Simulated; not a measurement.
**SnO: geometry relaxation (part 1 of 2)**

System: SnO (slab, 4 atoms in the cell).
Method: DFT PBE+D3(BJ), scalar-relativistic, plane waves, PAW, PAW set soft_1, no spin polarisation.

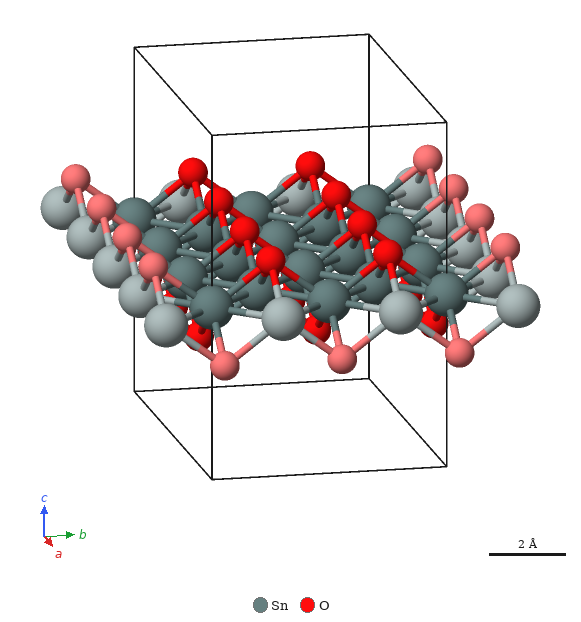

**Figure 1.** The input geometry (ball-and-stick view of the 3 × 2 repeat of the cell, with the vacuum cut short, seen slightly off an axis; neighbours outside the cell are drawn fainter). An atom can appear more than once, as a periodic image. Near neighbours in the periodic cell (some may lie outside the picture): Sn has 4 O at 1.98 Å and 4 Sn at 2.24 Å; O has 4 Sn at 1.98 Å.

## Input
```yaml
crystal:
  lattice:
    - [3.1688, 0.0, 0.0]
    - [0.0, 3.1688, 0.0]
    - [0.0, 0.0, 30.0]
  atoms:
    - { symbol: Sn, position: [0.0, 0.0, 0.5] }
    - { symbol: Sn, position: [0.5, 0.5, 0.5] }
    - { symbol: O, position: [0.0, 0.5, 0.53961] }
    - { symbol: O, position: [0.5, 0.0, 0.46039] }
  periodic: [true, true, false]
basis:
  ecutwfc: 420
kpoints:
  mp_grid: { grid: [6, 6, 1] }
hamiltonian:
  xc: pbe
  pseudopotentials: { kind: paw, paw: { folder: soft_1 } }
  dispersion: d3bj
scf:
  occupations: { method: gaussian, width: 0.1 }
output:
  forces: true
  stress: true
  eigenvalues: true
relax:
  adjacent_minimum: "off"
  f_tol: 0.05
  max_steps: 80
  cell: { stress_2d_tol: 0.02 }
```

Launched with:
```bash
dft run input.yaml --threads 1 --pin off --max-ram 3072MiB --backend cpu --events-out ev --progress --plain --runs-dir out
```

## The program's output
```
Engine: dft, aarch64-unknown-linux-gnu
Pseudopotentials: kind: paw
Pseudopotential: Sn, paw, valence charge 14, recommended cutoff 420 eV (normal), [file]
Pseudopotential: O, paw, valence charge 6, recommended cutoff 420 eV (normal), [file]
Functional definition: PBE
  parameter kappa = 0.804
  parameter beta = 0.06672455060314922
  exchange = pbe_x(kappa = kappa, mu = beta*pi^2/3)
  correlation = pbe_c(beta = beta)
Crystal: 4 atoms, lattice volume = 301.239 Å³
Basis set: ecut = 420 eV, 5925 PW (Γ), exchange–correlation on 48×48×432 points (8 copies of the dense FFT grid, shifted against one another)
Bands: 24, of which v1, the nominal top of the filled ones, is band 20 counted from 1 (19 counted from 0)
Symmetry: 16 space group operations
Space group: P4/nmm (ITA 129), of the structure as read, at distance tolerance 6.7e-5 Å
k-points: 10 of 36
Non-local potential: Sn, projectors of the file, l = 0: 2, l = 1: 2, l = 2: 2, l = 3: 1
Non-local potential: O, projectors of the file, l = 0: 2, l = 1: 2, l = 2: 1
PAW form: soft (Blöchl's): semilocal exchange-correlation on the pseudo side does not see the compensation charge
PAW one-centre angular grid: Sn, 590 points (default); XC on 64 Gauss nodes
PAW one-centre angular grid: O, 110 points (default); XC on 64 Gauss nodes
Initial density: superposition of atomic densities (neutral atoms: chi_scale 0, normalization atom)
Initial wavefunctions: pseudopotential atomic-orbital guess
Functional: x = pbe(κ = 0.804, μ = 0.2195149727645171), c = pbe(β = 0.06672455060314922)
SCF iter   1: F=—  HF=-13167.442114 eV  |F-HF|=—  |Δ(HF+E_count)|=         —  Δρ=7.44e-2  dr2=1.50e1  ethr=3.10e-3  ⟨swp⟩=17.1  Hψ=2466  notcnv=0
preconditioner: auto → Resta (q_TF=auto, 1.949 Å⁻¹)  ε∞=1.4  [insulator: Δε(μ)=0.753 eV  Ē_g=21.216 eV  σ=0.100 eV  W_gap=1.00  n_scr=18 (ndim 8)  ℏωp=13.5 eV  f_vac=0.809  D(μ)=0.00/eV (n_scr^D=0)  ε∞_Penn≈1.4  vacuum switching on, ρ_ref=3.3e-2 e/Å³]
SCF iter   2: F=—  HF=-13164.124930 eV  |F-HF|=—  |Δ(HF+E_count)|=    3.32e0  Δρ=4.31e-2  dr2=3.71e0  ethr=3.10e-3  ⟨swp⟩=7.7  Hψ=1101  notcnv=0
SCF iter   3: F=—  HF=-13163.212397 eV  |F-HF|=—  |Δ(HF+E_count)|=   9.13e-1  Δρ=9.34e-3  dr2=1.48e-1  ethr=3.10e-3  ⟨swp⟩=5.6  Hψ=735  notcnv=0
SCF iter   4: F=—  HF=-13163.205215 eV  |F-HF|=—  |Δ(HF+E_count)|=   7.18e-3  Δρ=2.19e-3  dr2=6.46e-3  ethr=3.70e-4  ⟨swp⟩=3.6  Hψ=667  notcnv=0
SCF iter   5: F=—  HF=-13163.206124 eV  |F-HF|=—  |Δ(HF+E_count)|=   9.09e-4  Δρ=2.86e-4  dr2=2.01e-4  ethr=1.61e-5  ⟨swp⟩=4.0  Hψ=650  notcnv=0
SCF iter   6: F=—  HF=-13163.206154 eV  |F-HF|=—  |Δ(HF+E_count)|=   2.96e-5  Δρ=9.44e-5  dr2=1.47e-5  ethr=5.03e-7  ⟨swp⟩=4.2  Hψ=725  notcnv=0
SCF iter   7: F=—  HF=-13163.206289 eV  |F-HF|=—  |Δ(HF+E_count)|=   1.35e-4  Δρ=1.94e-5  dr2=1.18e-6  ethr=3.67e-8  ⟨swp⟩=4.1  Hψ=621  notcnv=0
SCF iter   8: F=-13163.206288 eV  HF=-13163.206289 eV  |F-HF|=6.99e-8  |Δ(HF+E_count)|=   2.25e-7  Δρ=5.27e-6  dr2=8.46e-8  ethr=2.50e-10  ⟨swp⟩=22.1  Hψ=2458  notcnv=0
SCF 1 converged in 8 iterations: F = -13163.206288 eV  dr2 = 8.46e-8
  greatest PAW one-centre occupation: 0.995 electrons in one spin orbital (limit 2), on the Sn atom at site 1 (counted from 0), in its partial waves of l = 2
relax step   1: F+E_penalty+E_count = -13163.20628849 eV  Δ(F+E_penalty+E_count) = +0.000e0 eV  max|allowed force component| = 1.103e1 eV/Å  Δτ_max = 0.0000 Å  P = +110.546 N/m  Ω = 301.239 Å³  fix = [c, alpha, beta]  reactions: c +0.000 N/m  (8 SCF iters, dr2 threshold 1.00e-7 eV, accepted)
Crystal: 4 atoms, lattice volume = 331.305 Å³
Basis set: ecut = 420 eV, 6525 PW (Γ), exchange–correlation on 48×48×432 points (8 copies of the dense FFT grid, shifted against one another)
Initial density: handed on by an earlier stage of this run
Initial wavefunctions: those handed on with the density
iter 1 solved again at ethr=1.52e-3 eV; its pass at ethr=3.10e-3 eV (dr2=6.07e-1 eV) is discarded
SCF iter   1: F=—  HF=-13170.735766 eV  |F-HF|=—  |Δ(HF+E_count)|=         —  Δρ=1.42e-2  dr2=6.11e-1  ethr=1.52e-3  ⟨swp⟩=1.2  Hψ=2156  notcnv=0
preconditioner: auto → Resta (q_TF=auto, 1.918 Å⁻¹)  ε∞=1.4  [insulator: Δε(μ)=0.389 eV  Ē_g=19.438 eV  σ=0.100 eV  W_gap=0.99  n_scr=30 (ndim 8)  ℏωp=12.9 eV  f_vac=0.821  D(μ)=0.06/eV (n_scr^D=0)  ε∞_Penn≈1.4  vacuum switching on, ρ_ref=2.7e-2 e/Å³]
SCF iter   2: F=—  HF=-13170.550687 eV  |F-HF|=—  |Δ(HF+E_count)|=   1.85e-1  Δρ=5.95e-3  dr2=7.12e-2  ethr=1.52e-3  ⟨swp⟩=4.8  Hψ=607  notcnv=0
preconditioner: auto → LDOS  [insulator: Δε(μ)=0.307 eV  Ē_g=19.608 eV  σ=0.100 eV  W_gap=0.97  n_scr=30 (ndim 8)  ℏωp=12.9 eV  f_vac=0.818  D(μ)=0.24/eV (n_scr^D=2)  ε∞_Penn≈1.4  β→1.0]
SCF iter   3: F=—  HF=-13170.539620 eV  |F-HF|=—  |Δ(HF+E_count)|=   1.11e-2  Δρ=1.47e-3  dr2=3.78e-3  ethr=1.78e-4  ⟨swp⟩=3.5  Hψ=548  notcnv=0
SCF iter   4: F=—  HF=-13170.540075 eV  |F-HF|=—  |Δ(HF+E_count)|=   4.55e-4  Δρ=3.52e-4  dr2=2.08e-4  ethr=9.46e-6  ⟨swp⟩=3.5  Hψ=585  notcnv=0
SCF iter   5: F=—  HF=-13170.540261 eV  |F-HF|=—  |Δ(HF+E_count)|=   1.86e-4  Δρ=8.89e-5  dr2=1.27e-5  ethr=5.19e-7  ⟨swp⟩=3.6  Hψ=578  notcnv=0
SCF iter   6: F=—  HF=-13170.540271 eV  |F-HF|=—  |Δ(HF+E_count)|=   9.72e-6  Δρ=1.74e-5  dr2=7.17e-7  ethr=3.18e-8  ⟨swp⟩=3.4  Hψ=596  notcnv=0
SCF iter   7: F=-13170.540272 eV  HF=-13170.540272 eV  |F-HF|=1.07e-7  |Δ(HF+E_count)|=   9.62e-7  Δρ=3.28e-6  dr2=1.85e-8  ethr=1.00e-9  ⟨swp⟩=20.4  Hψ=1981  notcnv=0
SCF 2 converged in 7 iterations: F = -13170.540272 eV  dr2 = 1.85e-8
  greatest PAW one-centre occupation: 0.993 electrons in one spin orbital (limit 2), on the Sn atom at site 1 (counted from 0), in its partial waves of l = 2
relax step   2: F+E_penalty+E_count = -13170.54027165 eV  Δ(F+E_penalty+E_count) = -7.334e0 eV  max|allowed force component| = 4.751e0 eV/Å  Δτ_max = 0.1385 Å  P = +61.387 N/m  Ω = 331.305 Å³  energy of the carried Pulay correction = -8.176e-3 eV  fix = [c, alpha, beta]  reactions: c +0.000 N/m  (7 SCF iters, dr2 threshold 4.00e-7 eV, accepted)
[... from here on the SCF iterations and repeated set-up lines of each step are left out, up to the last step ...]
SCF 3 converged in 10 iterations: F = -13174.109867 eV  dr2 = 3.88e-11
relax step   3: F+E_penalty+E_count = -13174.10986683 eV  Δ(F+E_penalty+E_count) = -3.570e0 eV  max|allowed force component| = 2.035e0 eV/Å  Δτ_max = 0.0691 Å  P = +35.699 N/m  Ω = 363.057 Å³  energy of the carried Pulay correction = -1.601e-2 eV  fix = [c, alpha, beta]  reactions: c +0.000 N/m  (10 SCF iters, dr2 threshold 4.00e-7 eV, accepted)
SCF 4 converged in 9 iterations: F = -13176.061505 eV  dr2 = 2.19e-11
relax step   4: F+E_penalty+E_count = -13176.06150490 eV  Δ(F+E_penalty+E_count) = -1.952e0 eV  max|allowed force component| = 5.393e-1 eV/Å  Δτ_max = 0.0303 Å  P = +20.201 N/m  Ω = 396.006 Å³  energy of the carried Pulay correction = -2.340e-2 eV  fix = [c, alpha, beta]  reactions: c +0.000 N/m  (9 SCF iters, dr2 threshold 4.00e-7 eV, accepted)
SCF 5 converged in 7 iterations: F = -13177.211486 eV  dr2 = 2.07e-8
relax step   5: F+E_penalty+E_count = -13177.21148605 eV  Δ(F+E_penalty+E_count) = -1.150e0 eV  max|allowed force component| = 8.773e-2 eV/Å  Δτ_max = 0.0821 Å  P = +12.899 N/m  Ω = 431.298 Å³  energy of the carried Pulay correction = -3.059e-2 eV  fix = [c, alpha, beta]  reactions: c +0.000 N/m  (7 SCF iters, dr2 threshold 4.00e-7 eV, accepted)
SCF 6 converged in 7 iterations: F = -13177.939456 eV  dr2 = 1.05e-7
relax step   6: F+E_penalty+E_count = -13177.93945584 eV  Δ(F+E_penalty+E_count) = -7.280e-1 eV  max|allowed force component| = 6.934e-2 eV/Å  Δτ_max = 0.1763 Å  P = +7.053 N/m  Ω = 468.096 Å³  energy of the carried Pulay correction = -3.741e-2 eV  fix = [c, alpha, beta]  reactions: c +0.000 N/m  (7 SCF iters, dr2 threshold 4.00e-7 eV, accepted)
SCF 7 converged in 7 iterations: F = -13178.185951 eV  dr2 = 3.77e-8
relax step   7: F+E_penalty+E_count = -13178.18595132 eV  Δ(F+E_penalty+E_count) = -2.465e-1 eV  max|allowed force component| = 6.901e-2 eV/Å  Δτ_max = 0.1543 Å  P = -0.030 N/m  Ω = 504.661 Å³  energy of the carried Pulay correction = -4.358e-2 eV  fix = [c, alpha, beta]  reactions: c +0.000 N/m  (7 SCF iters, dr2 threshold 4.00e-7 eV, accepted)
SCF 8 converged in 5 iterations: F = -13178.186791 eV  dr2 = 9.09e-8
relax step   8: F+E_penalty+E_count = -13178.18679100 eV  Δ(F+E_penalty+E_count) = -8.397e-4 eV  max|allowed force component| = 3.523e-3 eV/Å  Δτ_max = 0.0134 Å  P = -0.332 N/m  Ω = 504.726 Å³  energy of the carried Pulay correction = -4.359e-2 eV  fix = [c, alpha, beta]  reactions: c +0.000 N/m  (5 SCF iters, dr2 threshold 2.98e-7 eV, accepted)
SCF 9 converged in 5 iterations: F = -13178.187593 eV  dr2 = 4.18e-8
relax step   9: F+E_penalty+E_count = -13178.18759330 eV  Δ(F+E_penalty+E_count) = -8.023e-4 eV  max|allowed force component| = 8.605e-4 eV/Å  Δτ_max = 0.0066 Å  P = +0.028 N/m  Ω = 502.989 Å³  energy of the carried Pulay correction = -4.331e-2 eV  fix = [c, alpha, beta]  reactions: c +0.000 N/m  (5 SCF iters, dr2 threshold 1.80e-7 eV, accepted)
SCF 10 converged in 5 iterations: F = -13178.187572 eV  dr2 = 1.16e-10
relax step  10: F+E_penalty+E_count = -13178.18757241 eV  Δ(F+E_penalty+E_count) = +2.090e-5 eV  max|allowed force component| = 1.290e-4 eV/Å  Δτ_max = 0.0008 Å  P = -0.002 N/m  Ω = 503.149 Å³  energy of the carried Pulay correction = -4.334e-2 eV  fix = [c, alpha, beta]  reactions: c +0.000 N/m  (5 SCF iters, dr2 threshold 1.26e-9 eV, accepted)
SCF 11 converged in 10 iterations: F = -13179.565690 eV  dr2 = 3.03e-13
relax step  11: F+E_penalty+E_count = -13179.56568999 eV  Δ(F+E_penalty+E_count) = -1.378e0 eV  max|allowed force component| = 6.006e-2 eV/Å  Δτ_max = 0.0000 Å  P = +10.123 N/m  Ω = 503.149 Å³  fix = [c, alpha, beta]  reactions: c +0.000 N/m  stress off target by 1.01e1 N/m on what of the cell is left free  SCF on the basis re-selected at this cell (its energy is not comparable with the rows above)  (10 SCF iters)
SCF 12 converged in 7 iterations: F = -13180.216311 eV  dr2 = 1.89e-7
relax step  12: F+E_penalty+E_count = -13180.21631146 eV  Δ(F+E_penalty+E_count) = -6.506e-1 eV  max|allowed force component| = 8.215e-3 eV/Å  Δτ_max = 0.1230 Å  P = +6.996 N/m  Ω = 541.293 Å³  energy of the carried Pulay correction = -8.547e-3 eV  fix = [c, alpha, beta]  reactions: c +0.000 N/m  (7 SCF iters, dr2 threshold 4.00e-7 eV, accepted)
SCF 13 converged in 9 iterations: F = -13180.681686 eV  dr2 = 9.11e-10
relax step  13: F+E_penalty+E_count = -13180.68168553 eV  Δ(F+E_penalty+E_count) = -4.654e-1 eV  max|allowed force component| = 2.217e-1 eV/Å  Δτ_max = 0.1061 Å  P = +3.656 N/m  Ω = 581.870 Å³  energy of the carried Pulay correction = -2.267e-2 eV  fix = [c, alpha, beta]  reactions: c +0.000 N/m  (9 SCF iters, dr2 threshold 4.00e-7 eV, accepted)
SCF 14 converged in 7 iterations: F = -13180.937576 eV  dr2 = 8.38e-9
relax step  14: F+E_penalty+E_count = -13180.93757578 eV  Δ(F+E_penalty+E_count) = -2.559e-1 eV  max|allowed force component| = 1.997e-1 eV/Å  Δτ_max = 0.1665 Å  P = +1.046 N/m  Ω = 623.406 Å³  energy of the carried Pulay correction = -3.611e-2 eV  fix = [c, alpha, beta]  reactions: c +0.000 N/m  (7 SCF iters, dr2 threshold 4.00e-7 eV, accepted)
SCF 15 converged in 8 iterations: F = -13180.998026 eV  dr2 = 4.94e-10
relax step  15: F+E_penalty+E_count = -13180.99802610 eV  Δ(F+E_penalty+E_count) = -6.045e-2 eV  max|allowed force component| = 8.780e-2 eV/Å  Δτ_max = 0.1644 Å  P = -0.461 N/m  Ω = 652.986 Å³  energy of the carried Pulay correction = -4.480e-2 eV  fix = [c, alpha, beta]  reactions: c +0.000 N/m  (8 SCF iters, dr2 threshold 4.00e-7 eV, accepted)
SCF 16 converged in 5 iterations: F = -13181.003209 eV  dr2 = 1.79e-7
relax step  16: F+E_penalty+E_count = -13181.00320879 eV  Δ(F+E_penalty+E_count) = -5.183e-3 eV  max|allowed force component| = 1.115e-2 eV/Å  Δτ_max = 0.0423 Å  P = +0.093 N/m  Ω = 649.979 Å³  energy of the carried Pulay correction = -4.395e-2 eV  fix = [c, alpha, beta]  reactions: c +0.000 N/m  (5 SCF iters, dr2 threshold 4.00e-7 eV, accepted)
SCF 17 converged in 5 iterations: F = -13181.003088 eV  dr2 = 5.73e-10
relax step  17: F+E_penalty+E_count = -13181.00308826 eV  Δ(F+E_penalty+E_count) = +1.205e-4 eV  max|allowed force component| = 6.182e-4 eV/Å  Δτ_max = 0.0030 Å  P = -0.004 N/m  Ω = 650.791 Å³  energy of the carried Pulay correction = -4.418e-2 eV  fix = [c, alpha, beta]  reactions: c +0.000 N/m  (5 SCF iters, dr2 threshold 1.42e-8 eV, accepted)
SCF 18 converged in 9 iterations: F = -13181.140048 eV  dr2 = 1.73e-12
relax step  18: F+E_penalty+E_count = -13181.14004755 eV  Δ(F+E_penalty+E_count) = -1.370e-1 eV  max|allowed force component| = 6.530e-3 eV/Å  Δτ_max = 0.0000 Å  P = +0.938 N/m  Ω = 650.791 Å³  fix = [c, alpha, beta]  reactions: c +0.000 N/m  stress off target by 9.38e-1 N/m on what of the cell is left free  SCF on the basis re-selected at this cell (its energy is not comparable with the rows above)  (9 SCF iters)
SCF 19 converged in 6 iterations: F = -13181.153996 eV  dr2 = 1.41e-8
relax step  19: F+E_penalty+E_count = -13181.15399602 eV  Δ(F+E_penalty+E_count) = -1.395e-2 eV  max|allowed force component| = 2.027e-2 eV/Å  Δτ_max = 0.0837 Å  P = +0.054 N/m  Ω = 668.217 Å³  energy of the carried Pulay correction = -2.591e-3 eV  fix = [c, alpha, beta]  reactions: c +0.000 N/m  (6 SCF iters, dr2 threshold 4.00e-7 eV, accepted)
SCF 20 converged in 8 iterations: F = -13181.154336 eV  dr2 = 1.46e-12
relax step  20: F+E_penalty+E_count = -13181.15433560 eV  Δ(F+E_penalty+E_count) = -3.396e-4 eV  max|allowed force component| = 8.520e-4 eV/Å  Δτ_max = 0.0144 Å  P = -0.004 N/m  Ω = 667.944 Å³  energy of the carried Pulay correction = -2.545e-3 eV  fix = [c, alpha, beta]  reactions: c +0.000 N/m  (8 SCF iters, dr2 threshold 4.81e-9 eV, accepted)
iter 1 solved again at ethr=1.51e-7 eV; its pass at ethr=3.10e-3 eV (dr2=6.02e-5 eV) is discarded
SCF iter   1: F=—  HF=-13181.156371 eV  |F-HF|=—  |Δ(HF+E_count)|=         —  Δρ=5.18e-5  dr2=2.51e-6  ethr=1.51e-7  ⟨swp⟩=6.8  Hψ=2462  notcnv=0
preconditioner: auto → LDOS  [insulator: Δε(μ)=0.110 eV  Ē_g=16.311 eV  σ=0.100 eV  W_gap=0.55  n_scr=60 (ndim 8)  ℏωp=9.1 eV  f_vac=0.838  D(μ)=1.28/eV (n_scr^D=4)  ε∞_Penn≈1.3  β→1.0]
SCF iter   2: F=—  HF=-13181.157063 eV  |F-HF|=—  |Δ(HF+E_count)|=   6.92e-4  Δρ=2.33e-5  dr2=2.78e-6  ethr=6.27e-9  ⟨swp⟩=3.7  Hψ=572  notcnv=0
SCF iter   3: F=—  HF=-13181.157056 eV  |F-HF|=—  |Δ(HF+E_count)|=   7.14e-6  Δρ=4.05e-6  dr2=4.95e-8  ethr=6.27e-9  ⟨swp⟩=2.8  Hψ=362  notcnv=0
SCF iter   4: F=—  HF=-13181.157063 eV  |F-HF|=—  |Δ(HF+E_count)|=   6.80e-6  Δρ=8.19e-7  dr2=3.10e-9  ethr=1.24e-10  ⟨swp⟩=3.2  Hψ=531  notcnv=0
SCF iter   5: F=—  HF=-13181.157063 eV  |F-HF|=—  |Δ(HF+E_count)|=   2.55e-7  Δρ=1.49e-7  dr2=8.53e-11  ethr=7.75e-12  ⟨swp⟩=3.1  Hψ=572  notcnv=0
SCF iter   6: F=-13181.157063 eV  HF=-13181.157063 eV  |F-HF|=5.89e-10  |Δ(HF+E_count)|=   2.79e-8  Δρ=1.93e-8  dr2=1.73e-12  ethr=1.00e-12  ⟨swp⟩=14.7  Hψ=2137  notcnv=0
SCF 21 converged in 6 iterations: F = -13181.157063 eV  dr2 = 1.73e-12
relax step  21: F+E_penalty+E_count = -13181.15706307 eV  Δ(F+E_penalty+E_count) = -2.727e-3 eV  max|allowed force component| = 8.549e-4 eV/Å  Δτ_max = 0.0000 Å  P = +0.006 N/m  Ω = 667.944 Å³  fix = [c, alpha, beta]  reactions: c +0.000 N/m  stress off target by 5.76e-3 N/m on what of the cell is left free  SCF on the basis re-selected at this cell (its energy is not comparable with the rows above)  (6 SCF iters)
```

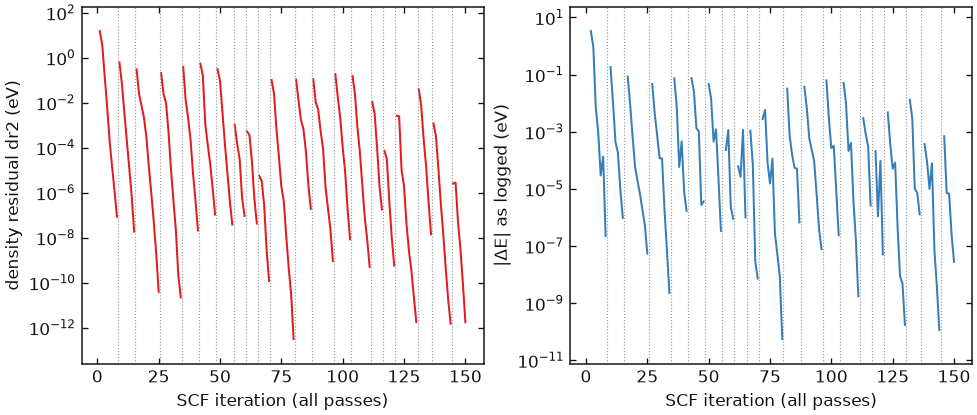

**Figure 2.** Convergence of the self-consistent field: density residual dr2 and size of the energy change against the SCF iteration. The dotted lines part the SCF passes of the relaxation: geometry steps, rejected trials and re-solves on a re-selected basis. The 21 passes take 5 to 10 iterations each, 150 in all.

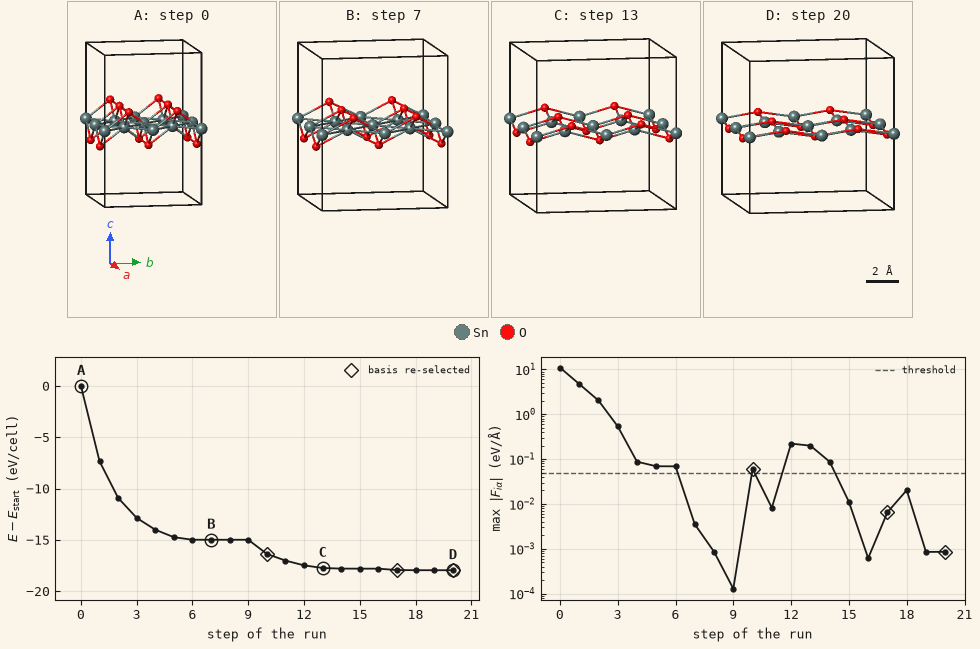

**Figure 3.** Frames of the relaxation (ball-and-stick view of the 2 × 2 repeat of the cell, with the vacuum cut short, seen slightly off an axis) above the curves, on which the letters mark them (the first geometry is step 0 here and step 1 in the log).

Time and hardware: a run of the PBE+D3(BJ) cell relaxation behind this (4 atoms in its input) needed 65 s on one thread of AMD EPYC 9R45 (Zen 5), with a peak memory of 0.74 GiB. The host was shared, so the time is rough. The program was a development build.
